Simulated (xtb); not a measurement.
# Geometry relaxation of CH₅FO₂Sn (part 1 of 3)

System: CH₅FO₂Sn.
Method: GFN2-xTB (xtb 6.7.1).

The geometry comes from this level: GFN2-xTB.

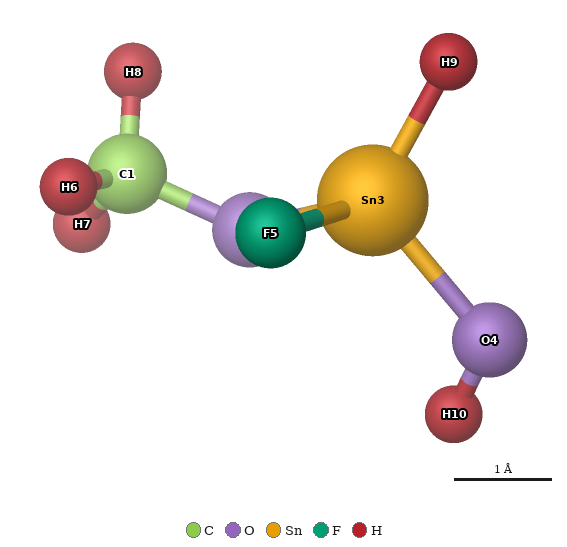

Figure 1. The starting structure (ball-and-stick view, seen at a tilt; atoms are numbered from 1 in the order of the input). Sticks mark near contacts.

### The input (geom.xyz)
```
10
CH5FO2Sn
C     -1.770120    -0.030420    -0.194810
O     -0.554860    -0.430080     0.399660
Sn     1.244260    -0.092710    -0.279520
O      2.359420    -0.413630     1.225500
F      1.235740     1.825220    -0.566990
H     -1.788700     1.038630    -0.410840
H     -2.541600    -0.258420     0.541310
H     -1.977180    -0.586920    -1.110130
H      1.878140    -0.752380    -1.673990
H      1.914910    -0.299290     2.069830
```

### File .CHRG
```
0
```

### File .UHF
```
0
```

Launch command:
```bash
xtb geom.xyz --gfn 2 -o vtight | tee out.txt
```

### Output
```
* xtb version 6.7.1
   ID    Z sym.   atoms
    1    6 C      1
    2    8 O      2, 4
    3   50 Sn     3
    4    9 F      5
    5    1 H      6-10

           -------------------------------------------------
          |                Calculation Setup                |
           -------------------------------------------------

          program call               : xtb geom.xyz --gfn 2 -o vtight
          coordinate file            : geom.xyz
          omp threads                :                     1

           -------------------------------------------------
          |                 G F N 2 - x T B                 |
           -------------------------------------------------

      * Hamiltonian:
        H0-scaling (s, p, d)           1.850000    2.230000    2.230000
        zeta-weighting                 0.500000
      * Dispersion:
        s8                             2.700000
        a1                             0.520000
        a2                             5.000000
        s9                             5.000000
      * Repulsion:
        kExp                           1.500000    1.000000
        rExp                           1.000000
      * Coulomb:
        alpha                          2.000000
        third order                    shell-resolved
        anisotropic                    true
        a3                             3.000000
        a5                             4.000000
        cn-shift                       1.200000
        cn-exp                         4.000000
        max-rad                        5.000000

          ...................................................
          :                      SETUP                      :
          :.................................................:
          :  # basis functions                  31          :
          :  # atomic orbitals                  30          :
          :  # shells                           16          :
          :  # electrons                        32          :
          :  max. iterations                   250          :
          :  Hamiltonian                  GFN2-xTB          :
          :  restarted?                      false          :
          :  GBSA solvation                  false          :
          :  PC potential                    false          :
          :  electronic temp.          300.0000000     K    :
          :  accuracy                    1.0000000          :
          :  -> integral cutoff          0.2500000E+02      :
          :  -> integral neglect         0.1000000E-07      :
          :  -> SCF convergence          0.1000000E-05 Eh   :
          :  -> wf. convergence          0.1000000E-03 e    :
          :  Broyden damping             0.4000000          :
          :  net charge                          0          :
          :  unpaired electrons                  0          :
          ...................................................

 iter      E             dE          RMSdq      gap      omega  full diag
   1    -17.6983611 -0.176984E+02  0.903E+00    2.87       0.0  T
   2    -17.5689195  0.129442E+00  0.163E+01    7.38       1.0  T
   3    -18.9623242 -0.139340E+01  0.116E+01    6.03       1.0  T
   4    -19.4864891 -0.524165E+00  0.644E+00    4.99       1.0  T
   5    -19.6948013 -0.208312E+00  0.273E+00    3.67       1.0  T
   6    -19.7411677 -0.463665E-01  0.125E+00    4.25       1.0  T
   7    -19.7409594  0.208366E-03  0.925E-01    4.22       1.0  T
   8    -19.7414648 -0.505411E-03  0.431E-01    4.27       1.0  T
   9    -19.7412342  0.230523E-03  0.310E-01    4.33       1.0  T
  10    -19.7414583 -0.224021E-03  0.126E-01    4.29       1.0  T
  11    -19.7415512 -0.928981E-04  0.490E-02    4.27       1.0  T
  12    -19.7415643 -0.131233E-04  0.299E-02    4.27       1.1  T
  13    -19.7415656 -0.133482E-05  0.631E-03    4.26       5.0  T
  14    -19.7415656 -0.188069E-07  0.139E-03    4.26      22.7  T
  15    -19.7415657 -0.120870E-07  0.618E-04    4.26      51.2  T
  16    -19.7415657 -0.107746E-08  0.300E-04    4.26     105.3  T

   *** convergence criteria satisfied after 16 iterations ***

         #    Occupation            Energy/Eh            Energy/eV
      -------------------------------------------------------------
         1        2.0000           -0.8700446             -23.6751
       ...           ...                  ...                  ...
        10        2.0000           -0.4967451             -13.5171
        11        2.0000           -0.4934252             -13.4268
        12        2.0000           -0.4800357             -13.0624
        13        2.0000           -0.4734918             -12.8844
        14        2.0000           -0.4722823             -12.8515
        15        2.0000           -0.4469715             -12.1627
        16        2.0000           -0.4392699             -11.9531 (HOMO)
        17                         -0.2825737              -7.6892 (LUMO)
        18                         -0.1494309              -4.0662
        19                         -0.1285925              -3.4992
        20                         -0.0964957              -2.6258
        21                         -0.0657145              -1.7882
       ...                                ...                  ...
        30                          0.5475145              14.8986
      -------------------------------------------------------------
                  HL-Gap            0.1566962 Eh            4.2639 eV
             Fermi-level           -0.3609218 Eh           -9.8212 eV

 SCC (total)                   0 d,  0 h,  0 min,  0.004 sec
 SCC setup                      ...        0 min,  0.000 sec (  1.410%)
 Dispersion                     ...        0 min,  0.000 sec (  0.601%)
 classical contributions        ...        0 min,  0.000 sec (  0.225%)
 integral evaluation            ...        0 min,  0.001 sec ( 16.738%)
 iterations                     ...        0 min,  0.002 sec ( 53.608%)
 molecular gradient             ...        0 min,  0.001 sec ( 26.341%)
 printout                       ...        0 min,  0.000 sec (  0.943%)

         :::::::::::::::::::::::::::::::::::::::::::::::::::::
         ::                     SUMMARY                     ::
         :::::::::::::::::::::::::::::::::::::::::::::::::::::
         :: total energy             -19.657422848199 Eh    ::
         :: gradient norm              0.000605826457 Eh/a0 ::
         :: HOMO-LUMO gap              4.263919410486 eV    ::
         ::.................................................::
         :: SCC energy               -19.741558266583 Eh    ::
         :: -> isotropic ES            0.049929529473 Eh    ::
         :: -> anisotropic ES         -0.002214217630 Eh    ::
         :: -> anisotropic XC         -0.001981266205 Eh    ::
         :: -> dispersion             -0.004983343152 Eh    ::
         :: repulsion energy           0.084135418384 Eh    ::
         :: add. restraining           0.000000000000 Eh    ::
         :: total charge               0.000000000000 e     ::
         :::::::::::::::::::::::::::::::::::::::::::::::::::::

      -----------------------------------------------------------
     |                   =====================                   |
     |                        A N C O P T                        |
     |                   =====================                   |
     |               Approximate Normal Coordinate               |
     |                Rational Function Optimizer                |
      -----------------------------------------------------------
      -----------------------------------------------------------
     |                   =====================                   |
     |                        A N C O P T                        |
     |                   =====================                   |
     |               Approximate Normal Coordinate               |
     |                Rational Function Optimizer                |
      -----------------------------------------------------------

          ...................................................
          :                      SETUP                      :
          :.................................................:
          :   optimization level         verytight          :
          :   max. optcycles                   200          :
          :   ANC micro-cycles                  20          :
          :   degrees of freedom                24          :
          :.................................................:
          :   RF solver                   davidson          :
          :   write xtbopt.log                true          :
          :   linear?                        false          :
          :   energy convergence         0.1000000E-06 Eh   :
          :   grad. convergence          0.2000000E-03 Eh/α :
          :   maxmium RF displ.          1.0000000          :
          :   Hlow (freq-cutoff)         0.1000000E-01      :
          :   Hmax (freq-cutoff)         5.0000000          :
          :   S6 in model hess.         20.0000000          :
          ...................................................

generating ANC from exact Hessian ...
Using Lindh-Hessian (1995)
 Shifting diagonal of input Hessian by    8.3301336848556496E-003
 Lowest  eigenvalues of input Hessian
    0.000000    0.000000    0.000000    0.000000    0.000000    0.000000
    0.010000    0.011189    0.012344    0.013406    0.014244    0.015517
    0.021383    0.027071    0.027960    0.082253    0.097759    0.115968
 Highest eigenvalues
    0.573299    0.614184    1.117885    1.128361    1.293170    1.414475

........................................................................
.............................. CYCLE    1 ..............................
........................................................................

 iter      E             dE          RMSdq      gap      omega  full diag
   1    -19.7415657 -0.197416E+02  0.455E-05    4.26       0.0  T
   2    -19.7415657  0.380496E-11  0.445E-05    4.26     710.7  T
   3    -19.7415657 -0.217888E-10  0.127E-05    4.26    2483.7  T
     SCC iter.                  ...        0 min,  0.001 sec
     gradient                   ...        0 min,  0.001 sec
 * total energy  :   -19.6574228 Eh     change       -0.7577370E-09 Eh
   gradient norm :     0.0006058 Eh/α   predicted     0.0000000E+00 (-100.00%)
   displ. norm   :     0.0119563 α      lambda       -0.1391181E-05
   maximum displ.:     0.0063633 α      in ANC's #2, #3, #1, ...

........................................................................
.............................. CYCLE    2 ..............................
........................................................................

 iter      E             dE          RMSdq      gap      omega  full diag
   1    -19.7417549 -0.197418E+02  0.165E-02    4.26       0.0  T
   2    -19.7417550 -0.497352E-07  0.864E-03    4.26       3.7  T
   3    -19.7417550  0.849009E-08  0.290E-03    4.26      10.9  T
   4    -19.7417550  0.682481E-08  0.163E-03    4.26      19.4  T
   5    -19.7417550 -0.189582E-07  0.447E-04    4.26      70.8  T
   6    -19.7417550  0.450143E-09  0.462E-04    4.26      68.4  T
     SCC iter.                  ...        0 min,  0.001 sec
     gradient                   ...        0 min,  0.001 sec
 * total energy  :   -19.6574242 Eh     change       -0.1400975E-05 Eh
   gradient norm :     0.0001796 Eh/α   predicted    -0.6969406E-06 ( -50.25%)
   displ. norm   :     0.0238219 α      lambda       -0.1384158E-05
   maximum displ.:     0.0129213 α      in ANC's #2, #3, #1, ...

........................................................................
.............................. CYCLE    3 ..............................
........................................................................
```

The xtb run behind this (10 atoms in its input) needed 0.05 s on one thread of Intel Xeon 6975P-C (Granite Rapids). The host was shared with other jobs.
